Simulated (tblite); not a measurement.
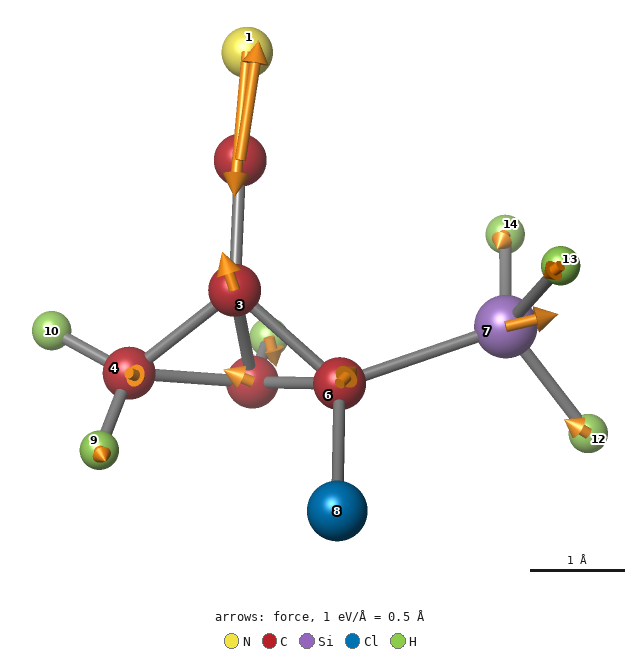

Starting geometry of C5H6ClNSi with the computed forces as orange arrows. A ball-and-stick model, seen from a free direction.

Computed with GFN2-xTB geometry optimisation, gas phase in tblite 0.8.0. 

### What follows when this structure is relaxed?

It isn't relaxed: the largest force vector, on the N atom, is 3.17 eV/Å. The final displacements have little in common with the starting forces (cosine between the two patterns 0.23). The largest move after the best rigid fit is that of an H atom, 0.45 Å. By element the largest moves are H 0.45 Å, N 0.37 Å, C 0.22 Å, Cl 0.19 Å, Si 0.07 Å. Among the contacts that change: H–Si 1.494 → 1.459 Å, C–C 1.544 → 1.511 Å, C–Cl 1.767 → 1.794 Å, C–N 1.175 → 1.148 Å. Among the angles between lasting bonds that change: C–C–H 114.6° → 131.7°, C–C–C 118.3° → 134.7°, C–C–C 123.7° → 131.5°. Over 54 geometry steps the energy falls by 32.9 kJ/mol.

Time and hardware: the GFN2-xTB geometry optimisation behind this (14 atoms in its input) needed 0.72 s of wall time on one thread of Arm Neoverse N1, with a peak memory of 0.18 GiB. The host was shared with other jobs.
